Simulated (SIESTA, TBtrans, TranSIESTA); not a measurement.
# 7 atomic layers of Ge(001) between NiSi2(001) leads (relaxed at zero bias, lead layers held): electron transport

Which level of theory is enough for the transmission of 7 atomic layers of Ge(001) between NiSi2(001) leads (relaxed at zero bias, lead layers held)? The current runs along the third cell vector; the first and last atoms are layers of the leads.

Method: PBE, numerical atomic orbitals (DZP), PseudoDojo norm-conserving files converted to PSML; other levels are named step by step, in the first sound run; inputs show where later runs differ, in SIESTA 5.4.2, TranSIESTA 5.4.2 and TBtrans 5.4.2.

## 1. The structure

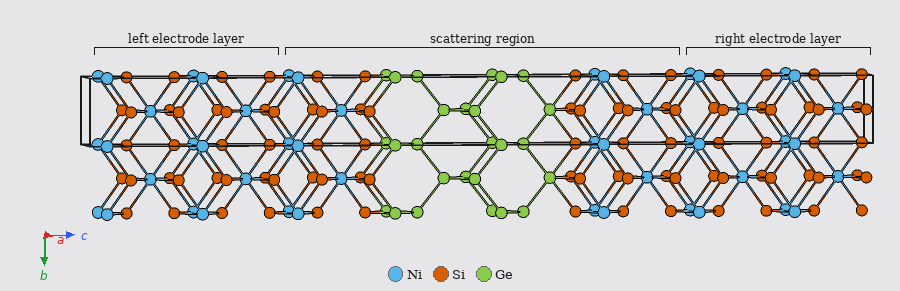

The cell as given, from the side, with the c axis across the page (nickel blue, silicon orange, germanium green). 1×2×1 cells are drawn. Some periodic images of atoms are drawn too.

The cell holds 45 atoms: 12 Ni, 26 Si and 7 Ge. Its edges and angles: a = 3.847 Å, b = 3.847 Å, c = 44.632 Å, α = 90.0°, β = 90.0°, γ = 90.0°. Regions: left electrode layer, 12 atoms (4 Ni and 8 Si); scattering region, 21 atoms (4 Ni, 10 Si and 7 Ge); right electrode layer, 12 atoms (4 Ni and 8 Si). The structure's axis is c.

## 2. Relaxation with the leads held

Contact distances set the coupling to the leads, so they are relaxed before any transport step; the lead layers are held so that they stay copies of the electrode cell.

RELAX.fdf reads:

```
SystemLabel RELAX
NumberOfAtoms 45
NumberOfSpecies 3
%block ChemicalSpeciesLabel
  1 28 Ni
  2 14 Si
  3 32 Ge
%endblock ChemicalSpeciesLabel
LatticeConstant 1.0 Ang
%block LatticeVectors
  3.846661 0.000000 0.000000
  0.000000 3.846661 0.000000
  0.000000 0.000000 44.632000
%endblock LatticeVectors
AtomicCoordinatesFormat Ang
%block AtomicCoordinatesAndAtomicSpecies
  0.000000 0.000000 0.680000 1
  1.923330 0.000000 2.040000 2
  0.000000 1.923330 2.040000 2
  1.923330 1.923330 3.400000 1
  1.923330 0.000000 4.760000 2
  0.000000 1.923330 4.760000 2
  0.000000 0.000000 6.120000 1
  1.923330 0.000000 7.480000 2
  0.000000 1.923330 7.480000 2
  1.923330 1.923330 8.840000 1
  1.923330 0.000000 10.200000 2
  0.000000 1.923330 10.200000 2
  0.000000 0.000000 11.560000 1
  1.923330 0.000000 12.920000 2
  0.000000 1.923330 12.920000 2
  1.923330 1.923330 14.280000 1
  1.923330 0.000000 15.640000 2
  0.000000 1.923330 15.640000 2
  0.000000 0.000000 17.100000 3
  1.923330 0.000000 18.612000 3
  1.923330 1.923330 20.124000 3
  0.000000 1.923330 21.636000 3
  0.000000 0.000000 23.148000 3
  1.923330 0.000000 24.660000 3
  1.923330 1.923330 26.172000 3
  1.923330 0.000000 27.632000 2
  0.000000 1.923330 27.632000 2
  0.000000 0.000000 28.992000 1
  1.923330 0.000000 30.352000 2
  0.000000 1.923330 30.352000 2
  1.923330 1.923330 31.712000 1
  1.923330 0.000000 33.072000 2
  0.000000 1.923330 33.072000 2
  0.000000 0.000000 34.432000 1
  1.923330 0.000000 35.792000 2
  0.000000 1.923330 35.792000 2
  1.923330 1.923330 37.152000 1
  1.923330 0.000000 38.512000 2
  0.000000 1.923330 38.512000 2
  0.000000 0.000000 39.872000 1
  1.923330 0.000000 41.232000 2
  0.000000 1.923330 41.232000 2
  1.923330 1.923330 42.592000 1
  1.923330 0.000000 43.952000 2
  0.000000 1.923330 43.952000 2
%endblock AtomicCoordinatesAndAtomicSpecies
XC.Functional GGA
XC.Authors PBE
PAO.BasisSize DZP
PAO.EnergyShift 0.01 Ry
PAO.SplitNorm 0.15
Mesh.Cutoff 300 Ry
ElectronicTemperature 800 K
Spin non-polarized
MaxSCFIterations 100
SCF.MustConverge false
SCF.DM.Tolerance 0.0002
SCF.H.Tolerance 0.002 eV
SCF.Mixer.Method Pulay
SCF.Mixer.Weight 0.05
SCF.Mixer.History 10
WriteMullikenPop 1
%block kgrid.MonkhorstPack
  8 0 0 0.0
  0 8 0 0.0
  0 0 2 0.0
%endblock kgrid.MonkhorstPack
Diag.ParallelOverK true
MD.TypeOfRun Broyden
MD.Steps 40
MD.MaxForceTol 0.05 eV/Ang
MD.MaxDispl 0.15 Ang
Geometry.Must.Converge false
WriteForces true
WriteMDXmol true
%block Geometry.Constraints
  atom [1 -- 12]
  atom [34 -- 45]
%endblock Geometry.Constraints
```

Run with:

```
OMP_NUM_THREADS=1 mpirun -n 8 siesta RELAX.fdf > relax.out
```

What it wrote:

```text
[set-up: chosen lines alone; mixer, timer, moment and ruler lines and repeats of a warning are left out throughout]
                           *  WELCOME TO SIESTA  *
reinit: Reading from file RELAX.fdf
reinit: System Label: RELAX
Semicore shell(s) with  8 electrons included in the valence for Ni
Semicore shell(s) with 10 electrons included in the valence for Ge
%block PAO.Basis                 # Define Basis set
# WARNING: This information might be incomplete!
Ni                    5                    # Species label, number of l-shells
 n=3   0   1                         # n, l, Nzeta
   2.208
   1.000
 n=4   0   2                         # n, l, Nzeta
   6.167      4.453
   1.000      1.000
 n=3   1   1                         # n, l, Nzeta
   2.442
   1.000
 n=4   1   1                         # n, l, Nzeta
   6.167
   1.000
 n=3   2   2                         # n, l, Nzeta
   3.774      2.322
   1.000      1.000
Si                    2                    # Species label, number of l-shells
 n=3   0   2                         # n, l, Nzeta
   5.392      3.847
   1.000      1.000
 n=3   1   2 P   1                   # n, l, Nzeta, Polarization, NzetaPol
   6.844      4.952
   1.000      1.000
Ge                    4                    # Species label, number of l-shells
 n=4   0   2                         # n, l, Nzeta
   5.264      3.748
   1.000      1.000
 n=4   1   2                         # n, l, Nzeta
   6.996      5.083
   1.000      1.000
 n=3   2   1                         # n, l, Nzeta
   2.782
   1.000
 n=4   2   1                         # n, l, Nzeta
   6.996
   1.000
%endblock PAO.Basis
siesta: System type = bulk
initatomlists: Number of atoms, orbitals, and projectors:     45   692   810
redata: Spin configuration                          = none
redata: Mesh Cutoff                                 =   300.0000 Ry
redata: Max. number of SCF Iter                     =      100
Total number of electrons:   418.000000
siesta: k-grid: Number of k-points = 77
  [ 1 -- 12 ]
  [ 34 -- 45 ]
                        Begin Broyden opt. move =      0
Attempting to read DM from file... Failed...
InitMesh: MESH = 48 x 48 x 480 = 1105920
InitMesh: Mesh cutoff (required, used) =   300.000   319.663 Ry
[...]
iscf     Eharris(eV)        E_KS(eV)     FreeEng(eV)     dDmax    Ef(eV) dHmax(eV)
   scf:    1   -73106.316129   -74272.324053   -74272.494145  1.604488 -2.518874 95.994558
   scf:    2   -47563.699273   -66164.406820   -66164.748830  0.724676 -3.489405698.991221
   scf:    3   -73799.635675   -74642.639404   -74642.875565  0.718861 -3.024684 66.931873
   scf:    4   -74759.697911   -74716.080364   -74716.276474  0.116559 -3.040458 29.697780
   scf:    5   -74704.664380   -74751.096182   -74751.289027  0.156687 -3.460022 35.074730
   scf:    6   -74780.099964   -74767.763612   -74767.960653  0.031271 -3.537693 23.364159
   scf:    7   -74775.766750   -74772.461535   -74772.663608  0.016767 -3.552953 18.803665
   scf:    8   -74771.543937   -74777.305411   -74777.530279  0.044868 -3.598951  7.328930
   scf:    9   -74778.606505   -74778.098576   -74778.319452  0.008743 -3.595471  3.339296
   scf:   10   -74778.641300   -74778.471525   -74778.690516  0.022669 -3.598768  1.160134
   scf:   11   -74778.530336   -74778.525533   -74778.744122  0.012367 -3.602882  1.944619
   scf:   12   -74778.286481   -74778.478204   -74778.698967  0.028624 -3.620617  4.009852
[... 180 or more further cycles, with the geometry moves between them ...]
   scf:    8   -74779.841266   -74779.859134   -74780.086294  0.002217 -3.656996  0.459801
   scf:    9   -74779.869923   -74779.866264   -74780.093582  0.001221 -3.657032  0.175267
   scf:   10   -74779.867674   -74779.867197   -74780.094564  0.000530 -3.656538  0.074675
   scf:   11   -74779.867340   -74779.867315   -74780.094715  0.000246 -3.656460  0.036129
   scf:   12   -74779.867320   -74779.867321   -74780.094728  0.000243 -3.656445  0.022450
   scf:   13   -74779.867329   -74779.867325   -74780.094735  0.000325 -3.656461  0.016912
   scf:   14   -74779.867335   -74779.867331   -74780.094742  0.000529 -3.656524  0.010189
   scf:   15   -74779.867331   -74779.867331   -74780.094744  0.000395 -3.656579  0.006545
   scf:   16   -74779.867328   -74779.867330   -74780.094745  0.000154 -3.656580  0.003967
   scf:   17   -74779.867327   -74779.867328   -74780.094745  0.000116 -3.656602  0.002939
   scf:   18   -74779.867326   -74779.867327   -74780.094745  0.000041 -3.656608  0.002783
   scf:   19   -74779.867324   -74779.867325   -74780.094746  0.000082 -3.656625  0.001256
SCF Convergence by DM+H criterion
max |DM_out - DM_in|         :     0.0000823432
max |H_out - H_in|      (eV) :     0.0012562849
SCF cycle converged after 19 iterations
[...]
siesta: E_KS(eV) =           -74779.8673
[...]
Max    0.048756    constrained
[...]
outcoor: Relaxed atomic coordinates (Ang):
[...]
siesta: Final energy (eV):
siesta:  Band Struct. =  -11732.513146
siesta:       Kinetic =   39728.211406
siesta:       Hartree =   30301.665277
siesta:         Edftu =       0.000000
siesta:       Eso     =       0.000000
siesta:    Ext. field =       0.000000
siesta:         Exch. =  -11561.581095
siesta:         Corr. =    -728.575326
siesta:     Bulk bias =       0.000000
siesta:   Exch.-corr. =  -12290.156421
siesta:  Ion-electron = -100839.071343
siesta:       Ion-ion =  -31680.516245
siesta:       Ekinion =       0.000000
siesta: D3 dispersion =       0.000000
siesta:         Total =  -74779.867325
siesta:         Fermi =      -3.656625
[...]
WARNING: BASIS_ENTHALPY and BASIS_HARRIS_ENTHALPY files are deprecated. They will be removed in future releases.
[...]
Job completed
Job completed
```

The job ended after 64 min (8 MPI ranks of Arm Neoverse V2, shared host; peak memory 3.2 GiB).

The steps of the relaxation:

```
step  energy less that of the first step (eV)
   1                                   0.0000
   2                                  -0.3927
   4                                  -0.9246
   5                                  -1.0132
   6                                  -1.0365
   8                                  -1.0709
   9                                  -1.0768
  10                                  -1.0915
  12                                  -1.1051
  13                                  -1.1085
```

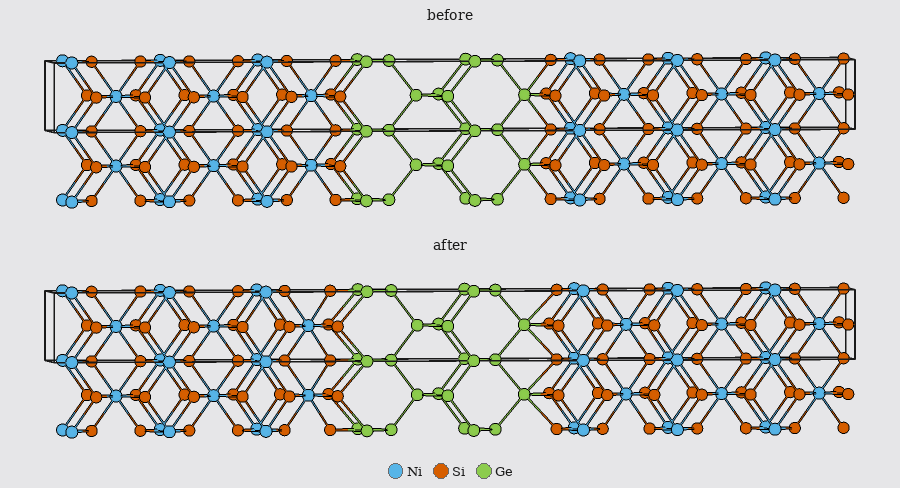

Before and after, at one scale.

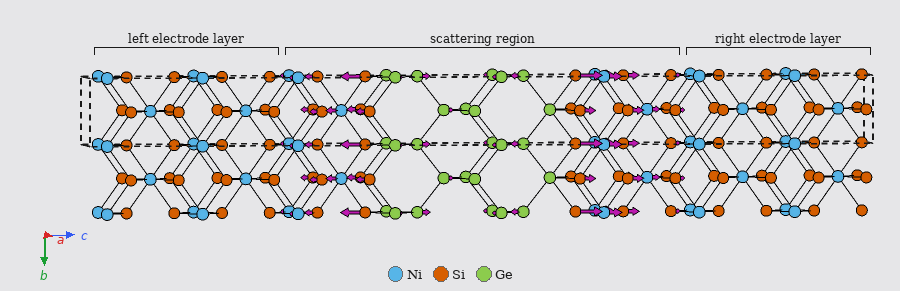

Displacements in the relaxation, exaggerated; the longest in the cell stands for 0.33 Å. 1×2×1 cells are drawn. Some periodic images of atoms are drawn too.

The atoms that moved most (Å):

```
atom     dx     dy      dz  length
Si26  0.000  0.000   0.332   0.332
Si17  0.000  0.000  -0.300   0.300
Ni28  0.000  0.000   0.202   0.202
Si29  0.000  0.000   0.174   0.174
Si30  0.000  0.000   0.171   0.171
Si27  0.000  0.000   0.169   0.169
Ni16  0.000  0.000  -0.159   0.159
Si18  0.000  0.000  -0.141   0.141
```

This step gave:

```yaml
free_energy: -74780.0947 eV
fermi_energy: -3.657 eV
orbitals: 692
largest_force_component_on_a_free_atom: 0.04876 eV/Å
geometry_steps: 14
```

The path lists 10 of the run's 14 geometries, picked evenly, with step numbers rebuilt afterwards that can be off by one. From the first geometry to the last the energy changes by -1.11 eV.

## 3. Bulk run of the lead

This step: PBE, numerical atomic orbitals (DZP), PseudoDojo norm-conserving files converted to PSML; periodic bulk run (SIESTA 5.4.2).

System of this step: principal layer of the lead. The cell holds 12 atoms: 4 Ni and 8 Si. Cell: a = 3.847 Å, b = 3.847 Å, c = 10.880 Å, α = 90.0°, β = 90.0°, γ = 90.0°. The structure's axis is c.

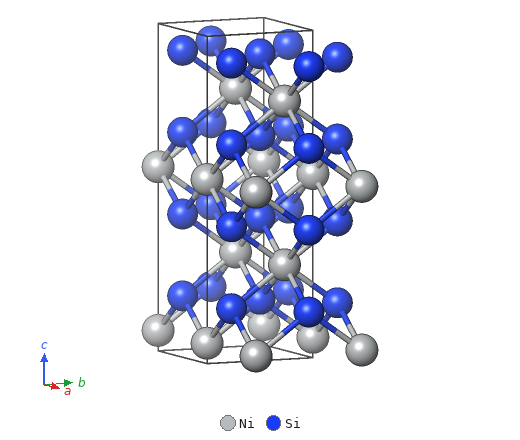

The cell of this step (nickel light grey, silicon blue). 2×1×1 cells are drawn. Some periodic images of atoms are drawn too.

The half-infinite leads enter through self-energies, which come from the Hamiltonian of one bulk principal layer. This run also gives the lead's Fermi level, to which the junction is matched.

ELEC.fdf reads:

```
SystemLabel ELEC
NumberOfAtoms 12
NumberOfSpecies 3
%block ChemicalSpeciesLabel
  1 28 Ni
  2 14 Si
  3 32 Ge
%endblock ChemicalSpeciesLabel
LatticeConstant 1.0 Ang
%block LatticeVectors
  3.846661 0.000000 0.000000
  0.000000 3.846661 0.000000
  0.000000 0.000000 10.880000
%endblock LatticeVectors
AtomicCoordinatesFormat Ang
%block AtomicCoordinatesAndAtomicSpecies
  0.000000 0.000000 0.680000 1
  1.923330 0.000000 2.040000 2
  0.000000 1.923330 2.040000 2
  1.923330 1.923330 3.400000 1
  1.923330 0.000000 4.760000 2
  0.000000 1.923330 4.760000 2
  0.000000 0.000000 6.120000 1
  1.923330 0.000000 7.480000 2
  0.000000 1.923330 7.480000 2
  1.923330 1.923330 8.840000 1
  1.923330 0.000000 10.200000 2
  0.000000 1.923330 10.200000 2
%endblock AtomicCoordinatesAndAtomicSpecies
XC.Functional GGA
XC.Authors PBE
PAO.BasisSize DZP
PAO.EnergyShift 0.01 Ry
PAO.SplitNorm 0.15
Mesh.Cutoff 300 Ry
ElectronicTemperature 300 K
Spin non-polarized
MaxSCFIterations 200
SCF.MustConverge true
SCF.DM.Tolerance 0.0001
SCF.H.Tolerance 0.001 eV
SCF.Mixer.Method Pulay
SCF.Mixer.Weight 0.05
SCF.Mixer.History 10
WriteMullikenPop 1
%block kgrid.MonkhorstPack
  8 0 0 0.0
  0 8 0 0.0
  0 0 10 0.0
%endblock kgrid.MonkhorstPack
Diag.ParallelOverK true
TS.HS.Save true
TS.DE.Save true
```

Run with:

```
OMP_NUM_THREADS=1 mpirun -n 8 siesta ELEC.fdf > dzp.lead.out
```

What it wrote:

```text
[set-up: chosen lines alone; mixer, timer, moment and ruler lines and repeats of a warning are left out throughout]
                           *  WELCOME TO SIESTA  *
reinit: Reading from file ELEC.fdf
reinit: System Label: ELEC
Semicore shell(s) with  8 electrons included in the valence for Ni
Semicore shell(s) with 10 electrons included in the valence for Ge
%block PAO.Basis                 # Define Basis set
# WARNING: This information might be incomplete!
Ni                    5                    # Species label, number of l-shells
 n=3   0   1                         # n, l, Nzeta
   2.208
   1.000
 n=4   0   2                         # n, l, Nzeta
   6.167      4.453
   1.000      1.000
 n=3   1   1                         # n, l, Nzeta
   2.442
   1.000
 n=4   1   1                         # n, l, Nzeta
   6.167
   1.000
 n=3   2   2                         # n, l, Nzeta
   3.774      2.322
   1.000      1.000
Si                    2                    # Species label, number of l-shells
 n=3   0   2                         # n, l, Nzeta
   5.392      3.847
   1.000      1.000
 n=3   1   2 P   1                   # n, l, Nzeta, Polarization, NzetaPol
   6.844      4.952
   1.000      1.000
Ge                    4                    # Species label, number of l-shells
 n=4   0   2                         # n, l, Nzeta
   5.264      3.748
   1.000      1.000
 n=4   1   2                         # n, l, Nzeta
   6.996      5.083
   1.000      1.000
 n=3   2   1                         # n, l, Nzeta
   2.782
   1.000
 n=4   2   1                         # n, l, Nzeta
   6.996
   1.000
%endblock PAO.Basis
siesta: System type = bulk
initatomlists: Number of atoms, orbitals, and projectors:     12   180   216
redata: Spin configuration                          = none
redata: Mesh Cutoff                                 =   300.0000 Ry
redata: Max. number of SCF Iter                     =      200
Total number of electrons:   104.000000
siesta: k-grid: Number of k-points = 360
Attempting to read DM from file... Failed...
InitMesh: MESH = 48 x 48 x 120 = 276480
InitMesh: Mesh cutoff (required, used) =   300.000   336.207 Ry
[...]
iscf     Eharris(eV)        E_KS(eV)     FreeEng(eV)     dDmax    Ef(eV) dHmax(eV)
   scf:    1   -18776.787961   -19062.404570   -19062.408566  1.594863 -2.193035 38.087228
   scf:    2   -19206.601953   -19144.824818   -19144.829994  0.200160 -2.546820 21.699972
   scf:    3   -19192.461924   -19181.988329   -19181.996580  0.188252 -3.580093  2.676220
   scf:    4   -19171.288802   -19179.155459   -19179.161689  0.094668 -3.903076  6.006114
   scf:    5   -19183.949341   -19182.151207   -19182.159273  0.053132 -3.775072  2.206729
   scf:    6   -19182.111905   -19182.498151   -19182.507040  0.020708 -3.658124  0.939340
   scf:    7   -19181.458550   -19182.270517   -19182.278720  0.018100 -3.761577  1.890358
   scf:    8   -19182.614906   -19182.573934   -19182.582478  0.012576 -3.691034  0.006246
   scf:    9   -19182.572880   -19182.573544   -19182.582098  0.000415 -3.688796  0.067383
   scf:   10   -19182.573803   -19182.573921   -19182.582462  0.000557 -3.691903  0.015066
mix: Pulay -- inversion failed, > SVD [rank/size] 5 / 9
   scf:   11   -19182.573930   -19182.573937   -19182.582481  0.000116 -3.691266  0.002415
   scf:   12   -19182.573938   -19182.573938   -19182.582481  0.000008 -3.691308  0.001265
   scf:   13   -19182.573938   -19182.573938   -19182.582481  0.000009 -3.691355  0.000034
SCF Convergence by DM+H criterion
max |DM_out - DM_in|         :     0.0000085962
max |H_out - H_in|      (eV) :     0.0000344679
SCF cycle converged after 13 iterations
[...]
siesta: E_KS(eV) =           -19182.5739
[...]
Max    0.000005    constrained
[...]
siesta: Final energy (eV):
siesta:  Band Struct. =   -3128.721394
siesta:       Kinetic =    8946.092930
siesta:       Hartree =    7854.725209
siesta:         Edftu =       0.000000
siesta:       Eso     =       0.000000
siesta:    Ext. field =       0.000000
siesta:         Exch. =   -2513.757835
siesta:         Corr. =    -165.697253
siesta:     Bulk bias =       0.000000
siesta:   Exch.-corr. =   -2679.455088
siesta:  Ion-electron =  -25000.935982
siesta:       Ion-ion =   -8303.001007
siesta:       Ekinion =       0.000000
siesta: D3 dispersion =       0.000000
siesta:         Total =  -19182.573938
siesta:         Fermi =      -3.691355
[...]
WARNING: BASIS_ENTHALPY and BASIS_HARRIS_ENTHALPY files are deprecated. They will be removed in future releases.
[...]
Mulliken Atomic Populations:
Atom #   charge [q] valence [e]  Species
     1     0.340385   17.659615  Ni
     2    -0.170192    4.170192  Si
     3    -0.170192    4.170192  Si
     4     0.340384   17.659616  Ni
     5    -0.170192    4.170192  Si
     6    -0.170192    4.170192  Si
     7     0.340385   17.659615  Ni
     8    -0.170192    4.170192  Si
     9    -0.170192    4.170192  Si
    10     0.340384   17.659616  Ni
    11    -0.170192    4.170192  Si
    12    -0.170192    4.170192  Si
--------------------
 Total    -0.000000
[...]
Job completed
Job completed
```

Run time: 26 s. Hardware: 8 MPI ranks; peak memory 1.8 GiB.

This step gave:

```
free energy                                    : -19182.5825 eV
Fermi energy                                   : -3.691 eV
orbitals                                       : 180
largest coupling past the next principal layer : 0 eV
```

SIESTA lists orbital radii in bohr. The longest on the lead's atoms, 6.84 bohr, is 3.62 Å, so two such orbitals overlap up to 7.24 Å; the nearest atoms of layers two apart are 12.39 Å apart. The projectors of the pseudopotentials let the Hamiltonian reach a little farther than the overlap.

The open system couples each principal layer to its neighbours alone. The stored Hamiltonian has no element past the next layer.

[end of part 1 of 5]

[Logs are printed without paths, hosts, clocks, repeated set-up lines and the standing remarks that a program may print on its own settings, such as how far it seeks lower states.]

[Hosts, paths, dates, database ids (printed as entryN), source tags and the programs' standing remarks are cut or masked in the printed files.]

[The hand estimate by Mott's formula is printed only where it lies within 25 % of the full integral.]
